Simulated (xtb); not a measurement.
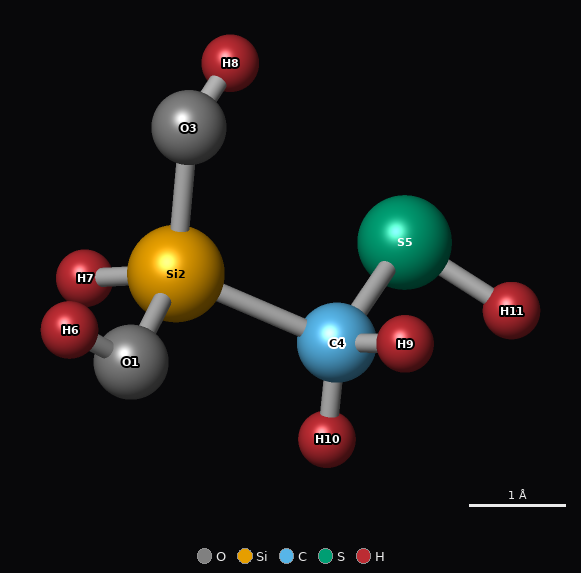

Fig. 1: The structure (ball-and-stick view, seen at a tilt; atoms are numbered from 1 in the order of the input).

## Frequency calculation, with input and output: CH$_{6}$O$_{2}$SSi

CH$_{6}$O$_{2}$SSi, computed with GFN2-xTB (xtb 6.7.1 later snapshot).

The geometry was optimised with GFN2-xTB.

**The input (mol.xyz)**
```
11

O      0.07827600     1.80553900     1.17718500
Si     0.12314800     0.89332100    -0.15776000
O      1.68130700     0.77258100    -0.60658900
C     -0.59596400    -0.78174300     0.38226900
S     -0.48090400    -1.95788900    -1.01416200
H      0.64953600     2.56518600     1.24596800
H     -0.67033500     1.46604000    -1.24113100
H      1.94795100     0.13700800    -1.26499700
H     -0.04492900    -1.20705200     1.21815500
H     -1.64342800    -0.69719500     0.65526500
H     -1.04465800    -2.99580800    -0.39420400
```

**File xcontrol**
```
$chrg 0
$spin 0
$end
```

Launched with:
```bash
xtb mol.xyz --input xcontrol --gfn 2 --hess > xtb.out 2> xtb.err
```

**The program's output**
```
* xtb version 6.7.1
   ID    Z sym.   atoms
    1    8 O      1, 3
    2   14 Si     2
    3    6 C      4
    4   16 S      5
    5    1 H      6-11

           -------------------------------------------------
          |                Calculation Setup                |
           -------------------------------------------------

          program call               : xtb mol.xyz --input xcontrol --gfn 2 --hess
          coordinate file            : mol.xyz
          omp threads                :                     1

           -------------------------------------------------
          |                 G F N 2 - x T B                 |
           -------------------------------------------------

      * Hamiltonian:
        H0-scaling (s, p, d)           1.850000    2.230000    2.230000
        zeta-weighting                 0.500000
      * Dispersion:
        s8                             2.700000
        a1                             0.520000
        a2                             5.000000
        s9                             5.000000
      * Repulsion:
        kExp                           1.500000    1.000000
        rExp                           1.000000
      * Coulomb:
        alpha                          2.000000
        third order                    shell-resolved
        anisotropic                    true
        a3                             3.000000
        a5                             4.000000
        cn-shift                       1.200000
        cn-exp                         4.000000
        max-rad                        5.000000

          ...................................................
          :                      SETUP                      :
          :.................................................:
          :  # basis functions                  38          :
          :  # atomic orbitals                  36          :
          :  # shells                           18          :
          :  # electrons                        32          :
          :  max. iterations                   250          :
          :  Hamiltonian                  GFN2-xTB          :
          :  restarted?                      false          :
          :  GBSA solvation                  false          :
          :  PC potential                    false          :
          :  electronic temp.          300.0000000     K    :
          :  accuracy                    1.0000000          :
          :  -> integral cutoff          0.2500000E+02      :
          :  -> integral neglect         0.1000000E-07      :
          :  -> SCF convergence          0.1000000E-05 Eh   :
          :  -> wf. convergence          0.1000000E-03 e    :
          :  Broyden damping             0.4000000          :
          :  net charge                          0          :
          :  unpaired electrons                  0          :
          ...................................................

 iter      E             dE          RMSdq      gap      omega  full diag
   1    -18.4798569 -0.184799E+02  0.712E+00    5.24       0.0  T
   2    -18.5225077 -0.426508E-01  0.405E+00    4.89       1.0  T
   3    -18.5203217  0.218600E-02  0.203E+00    4.58       1.0  T
   4    -18.5283306 -0.800890E-02  0.958E-01    4.53       1.0  T
   5    -18.5267875  0.154318E-02  0.624E-01    4.56       1.0  T
   6    -18.5289507 -0.216324E-02  0.201E-01    4.57       1.0  T
   7    -18.5291045 -0.153799E-03  0.795E-02    4.56       1.0  T
   8    -18.5291141 -0.955085E-05  0.223E-02    4.57       1.4  T
   9    -18.5291152 -0.115281E-05  0.792E-03    4.57       3.8  T
  10    -18.5291154 -0.182930E-06  0.236E-03    4.57      12.8  T
  11    -18.5291154 -0.155345E-08  0.728E-04    4.57      41.4  T
  12    -18.5291154 -0.556287E-09  0.173E-04    4.57     174.7  T

   *** convergence criteria satisfied after 12 iterations ***

         #    Occupation            Energy/Eh            Energy/eV
      -------------------------------------------------------------
         1        2.0000           -0.7934198             -21.5901
       ...           ...                  ...                  ...
        10        2.0000           -0.4927294             -13.4079
        11        2.0000           -0.4847827             -13.1916
        12        2.0000           -0.4747287             -12.9180
        13        2.0000           -0.4565444             -12.4232
        14        2.0000           -0.4507953             -12.2668
        15        2.0000           -0.4072668             -11.0823
        16        2.0000           -0.3641734              -9.9097 (HOMO)
        17                         -0.1963798              -5.3438 (LUMO)
        18                         -0.1467672              -3.9937
        19                         -0.1404984              -3.8232
        20                         -0.1066558              -2.9023
        21                         -0.0806753              -2.1953
       ...                                ...                  ...
        36                          0.8226625              22.3858
      -------------------------------------------------------------
                  HL-Gap            0.1677936 Eh            4.5659 eV
             Fermi-level           -0.2802766 Eh           -7.6267 eV

 SCC (total)                   0 d,  0 h,  0 min,  0.007 sec
 SCC setup                      ...        0 min,  0.000 sec (  1.099%)
 Dispersion                     ...        0 min,  0.000 sec (  0.707%)
 classical contributions        ...        0 min,  0.000 sec (  0.126%)
 integral evaluation            ...        0 min,  0.001 sec ( 12.880%)
 iterations                     ...        0 min,  0.004 sec ( 60.229%)
 molecular gradient             ...        0 min,  0.002 sec ( 23.709%)
 printout                       ...        0 min,  0.000 sec (  1.024%)

         :::::::::::::::::::::::::::::::::::::::::::::::::::::
         ::                     SUMMARY                     ::
         :::::::::::::::::::::::::::::::::::::::::::::::::::::
         :: total energy             -18.393816430922 Eh    ::
         :: gradient norm              0.000064962601 Eh/a0 ::
         :: HOMO-LUMO gap              4.565895492525 eV    ::
         ::.................................................::
         :: SCC energy               -18.529107920887 Eh    ::
         :: -> isotropic ES            0.066146676234 Eh    ::
         :: -> anisotropic ES          0.001001345238 Eh    ::
         :: -> anisotropic XC          0.001212744525 Eh    ::
         :: -> dispersion             -0.006808991270 Eh    ::
         :: repulsion energy           0.135291489964 Eh    ::
         :: add. restraining           0.000000000000 Eh    ::
         :: total charge              -0.000000000000 e     ::
         :::::::::::::::::::::::::::::::::::::::::::::::::::::

           -------------------------------------------------
          |                Numerical Hessian                |
           -------------------------------------------------
step length          :   0.00500
SCC accuracy         :   0.30000
Hessian scale factor :   1.00000
frozen atoms in %    :   0.00000    0
RMS gradient         :   0.00006
estimated CPU  time      0.01 min

writing file <hessian>, containing the non-mass-weighted Hessian matrix in atomic units (Eₕ/Bohr²).

 projected vibrational frequencies (cm⁻¹)
eigval :       -0.00    -0.00     0.00     0.00     0.00     0.00
eigval :       51.61   117.63   169.01   184.33   248.32   269.75
eigval :      304.14   336.68   646.25   682.02   697.69   760.64
eigval :      766.57   802.26   819.06   858.69   908.68   949.47
eigval :     1058.10  1177.16  1435.09  2290.09  2410.63  2995.66
eigval :     3020.37  3678.48  3681.63
           -------------------------------------------------
          |                Property Printout                |
           -------------------------------------------------

    * Orbital Energies and Occupations

         #    Occupation            Energy/Eh            Energy/eV
      -------------------------------------------------------------
         1        2.0000           -0.7934194             -21.5900
       ...           ...                  ...                  ...
         4        2.0000           -0.6484421             -17.6450
         5        2.0000           -0.5815183             -15.8239
         6        2.0000           -0.5730204             -15.5927
         7        2.0000           -0.5421205             -14.7518
         8        2.0000           -0.5041614             -13.7189
         9        2.0000           -0.4959806             -13.4963
        10        2.0000           -0.4927296             -13.4079
        11        2.0000           -0.4847829             -13.1916
        12        2.0000           -0.4747288             -12.9180
        13        2.0000           -0.4565444             -12.4232
        14        2.0000           -0.4507955             -12.2668
        15        2.0000           -0.4072667             -11.0823
        16        2.0000           -0.3641739              -9.9097 (HOMO)
        17                         -0.1963801              -5.3438 (LUMO)
        18                         -0.1467672              -3.9937
        19                         -0.1404980              -3.8231
        20                         -0.1066559              -2.9023
        21                         -0.0806751              -2.1953
        22                         -0.0076798              -0.2090
        23                          0.0021072               0.0573
        24                          0.0165743               0.4510
        25                          0.0335764               0.9137
        26                          0.0423349               1.1520
        27                          0.0840572               2.2873
       ...                                ...                  ...
        36                          0.8226626              22.3858
      -------------------------------------------------------------
                  HL-Gap            0.1677938 Eh            4.5659 eV
             Fermi-level           -0.2802770 Eh           -7.6267 eV

     #   Z          covCN         q      C6AA      α(0)
     1   8          1.576    -0.469    22.283     6.370
     2  14          3.458     0.586   100.373    19.497
     3   8          1.576    -0.463    22.168     6.353
     4   6          3.692    -0.101    22.624     6.806
     5  16          2.006    -0.333   155.598    20.995
     6   1          0.811     0.311     0.687     1.301
     7   1          0.919    -0.066     4.518     3.324
     8   1          0.810     0.316     0.674     1.289
     9   1          0.925     0.038     2.475     2.460
    10   1          0.925     0.028     2.619     2.531
    11   1          0.923     0.154     1.363     1.826

 Mol. C6AA /au·bohr⁶  :       1971.772385
 Mol. C8AA /au·bohr⁸  :      70637.663621
 Mol. α(0) /au        :         72.751893

Wiberg/Mayer (AO) data.
largest (>0.10) Wiberg bond orders for each atom

 ---------------------------------------------------------------------------
     #   Z sym  total        # sym  WBO       # sym  WBO       # sym  WBO
 ---------------------------------------------------------------------------
     1   8      2.184 --     2      1.181     6      0.886
     2  14      4.082 --     3      1.200     1      1.181     7      0.873
                             4      0.822
     3   8      2.199 --     2      1.200     8      0.884
     4   6      3.942 --     5      1.023    10      0.993     9      0.985
                             2      0.822
     5  16      1.988 --     4      1.023    11      0.961
     6   1      0.903 --     1      0.886
     7   1      0.996 --     2      0.873
     8   1      0.900 --     3      0.884
     9   1      0.999 --     4      0.985
    10   1      0.999 --     4      0.993
    11   1      0.976 --     5      0.961
Molecule has no symmetry elements
It seems to be the C1 point group
 ---------------------------------------------------------------------------

Topologies differ in total number of bonds
Writing topology from bond orders to xtbtopo.mol

molecular dipole:
                 x           y           z       tot (Debye)
 q only:        0.247       0.505       0.020
   full:        0.164       0.242       0.292       1.050
molecular quadrupole (traceless):
                xx          xy          yy          xz          yz          zz
 q only:       -0.446       1.180       2.560      -1.456      -1.711      -2.114
  q+dip:        0.908       1.782       2.054      -1.269      -4.528      -2.961
   full:       -0.279       2.798       3.774      -2.303      -3.192      -3.495

           -------------------------------------------------
          |               Frequency Printout                |
           -------------------------------------------------
 projected vibrational frequencies (cm⁻¹)
eigval :       -0.00    -0.00     0.00     0.00     0.00     0.00
eigval :       51.61   117.63   169.01   184.33   248.32   269.75
eigval :      304.14   336.68   646.25   682.02   697.69   760.64
eigval :      766.57   802.26   819.06   858.69   908.68   949.47
eigval :     1058.10  1177.16  1435.09  2290.09  2410.63  2995.66
eigval :     3020.37  3678.48  3681.63
 reduced masses (amu)
    1:      4.99    2:      9.89    3:      7.63    4:      8.36    5:      8.04    6:      8.26
    7:      3.99    8:      4.70    9:      1.14   10:      2.74   11:      3.17   12:      1.72
   13:      3.15   14:      1.19   15:      2.60   16:      1.22   17:      1.10   18:      1.32
   19:      3.92   20:      1.25   21:      1.41   22:      1.46   23:      2.89   24:      7.21
   25:      1.04   26:      1.28   27:      1.09   28:      1.04   29:      1.04   30:      1.08
   31:      1.07   32:      1.07   33:      1.07
 IR intensities (km·mol⁻¹)
    1:      0.15    2:      0.01    3:      0.01    4:      0.07    5:      0.04    6:      0.11
    7:      6.37    8:      9.96    9:     22.93   10:     38.18   11:     16.50   12:     18.51
   13:    153.34   14:     96.72   15:      9.81   16:    124.40   17:     64.89   18:     35.76
   19:     48.05   20:    174.90   21:    203.85   22:     67.16   23:    293.12   24:    257.42
   25:     26.03   26:      9.65   27:     13.32   28:    248.55   29:    149.74   30:     17.95
   31:     14.66   32:     22.76   33:     25.38
 Raman intensities (Ä⁴*amu⁻¹)
    1:      0.00    2:      0.00    3:      0.00    4:      0.00    5:      0.00    6:      0.00
    7:      0.00    8:      0.00    9:      0.00   10:      0.00   11:      0.00   12:      0.00
   13:      0.00   14:      0.00   15:      0.00   16:      0.00   17:      0.00   18:      0.00
   19:      0.00   20:      0.00   21:      0.00   22:      0.00   23:      0.00   24:      0.00
   25:      0.00   26:      0.00   27:      0.00   28:      0.00   29:      0.00   30:      0.00
   31:      0.00   32:      0.00   33:      0.00
 output can be read by thermo (or use thermo option).
 writing <g98.out> molden fake output.
 recommended (thermochemical) frequency scaling factor: 1.0
           -------------------------------------------------
          |             Thermodynamic Functions             |
           -------------------------------------------------

c1  symmetry found (for desy threshold:  0.10E+00) used in thermo

          ...................................................
          :                      SETUP                      :
          :.................................................:
          :  # frequencies                          27      :
          :  # imaginary freq.                       0      :
          :  linear?                             false      :
          :  only rotor calc.                    false      :
          :  symmetry                               c1      :
          :  rotational number                       1      :
          :  scaling factor                  1.0000000      :
          :  rotor cutoff                   50.0000000 cm⁻¹ :
          :  imag. cutoff                  -20.0000000 cm⁻¹ :
          :.................................................:

    mode    ω/cm⁻¹     T·S(HO)/kcal·mol⁻¹    T·S(FR)/kcal·mol⁻¹   T·S(vib)
   ------------------------------------------------------------------------
       1     51.61    -1.41758 ( 53.17%)    -1.04674 ( 46.83%)    -1.24392
       2    117.63    -0.93589 ( 96.84%)    -0.80294 (  3.16%)    -0.93169
       3    169.01    -0.72940 ( 99.24%)    -0.69562 (  0.76%)    -0.72915
       4    184.33    -0.68101 ( 99.46%)    -0.66993 (  0.54%)    -0.68095
       5    248.32    -0.51952 ( 99.84%)    -0.58168 (  0.16%)    -0.51962
       6    269.75    -0.47639 ( 99.88%)    -0.55717 (  0.12%)    -0.47649
   ------------------------------------------------------------------------

   temp. (K)  partition function   enthalpy   heat capacity  entropy
                                   cal/mol     cal/K/mol   cal/K/mol   J/K/mol
 298.15  VIB   131.                 3378.145     21.358     20.429
         ROT  0.221E+06              888.727      2.981     27.435
         INT  0.291E+08             4266.872     24.339     47.864
         TR   0.354E+26             1481.212      4.968     40.008
         TOT                        5748.0845    29.3072    87.8719   367.6560

       T/K    H(0)-H(T)+PV         H(T)/Eh          T*S/Eh         G(T)/Eh
   ------------------------------------------------------------------------
    298.15    0.916016E-02    0.805124E-01    0.417508E-01    0.387616E-01
   ------------------------------------------------------------------------

         :::::::::::::::::::::::::::::::::::::::::::::::::::::
         ::                  THERMODYNAMIC                  ::
         :::::::::::::::::::::::::::::::::::::::::::::::::::::
         :: total free energy         -18.355054841461 Eh   ::
         ::.................................................::
         :: total energy              -18.393816430935 Eh   ::
         :: zero point energy           0.071352202805 Eh   ::
         :: G(RRHO) w/o ZPVE           -0.032590613330 Eh   ::
         :: G(RRHO) contrib.            0.038761589475 Eh   ::
         :::::::::::::::::::::::::::::::::::::::::::::::::::::

           -------------------------------------------------
          | TOTAL ENERGY              -18.393816430935 Eh   |
          | TOTAL ENTHALPY            -18.313304072373 Eh   |
          | TOTAL FREE ENERGY         -18.355054841461 Eh   |
          | GRADIENT NORM               0.000064816959 Eh/α |
          | HOMO-LUMO GAP               4.565902225648 eV   |
           -------------------------------------------------

------------------------------------------------------------------------
------------------------------------------------------------------------
 total:
 *  cpu-time:     0 d,  0 h,  0 min,  0.343 sec
 * ratio c/w:     1.000 speedup
 SCF:
 *  cpu-time:     0 d,  0 h,  0 min,  0.007 sec
 * ratio c/w:     1.000 speedup
 analytical hessian:
 *  cpu-time:     0 d,  0 h,  0 min,  0.327 sec
 * ratio c/w:     1.000 speedup
```

**Standard error**
```
normal termination of xtb
```

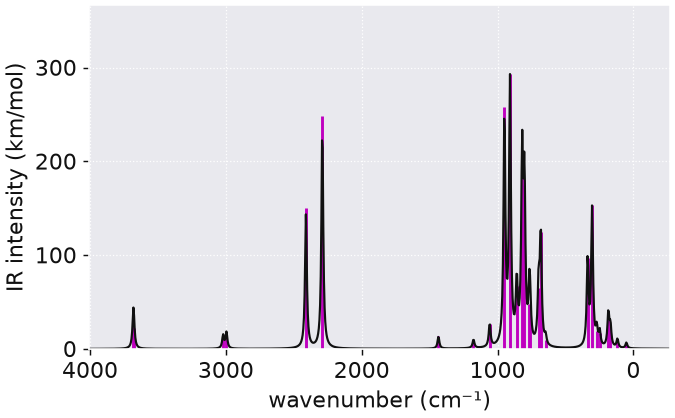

Fig. 2: Harmonic infrared spectrum, unscaled: sticks (degenerate modes added up, dark ones marked on the axis) with a Lorentzian envelope of 16 cm⁻¹ full width, scaled to the tallest stick. 27 modes from 52 to 3682 cm⁻¹, none imaginary. The strongest line is at 909 cm⁻¹ (293 km/mol).

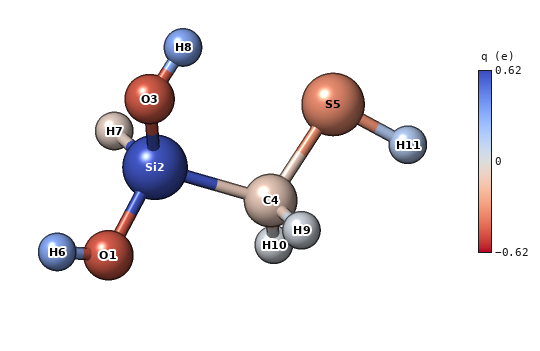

Fig. 3: Mulliken charges, as the colour of each atom (ball-and-stick view, seen at a tilt; atoms are numbered from 1 in the order of the input). By element: O −0.47 to −0.46, Si +0.59, C −0.10, S −0.33 and H −0.07 to +0.32 e.

**Key numbers**

```csv
quantity,value
outcome,converged
electrons treated,32
total energy,−18.393816 hartree
dispersion energy,−0.006809 hartree
basis functions,38
HOMO,−9.91 eV
LUMO,−5.34 eV
zero-point energy,0.071352 hartree
dipole moment,1.05 D
"wavenumbers, lowest and highest",52 and 3682 cm⁻¹
hardware,"1 thread of Arm Neoverse V1, 24 GiB of memory available, shared host"
peak memory,0.072 GiB
```
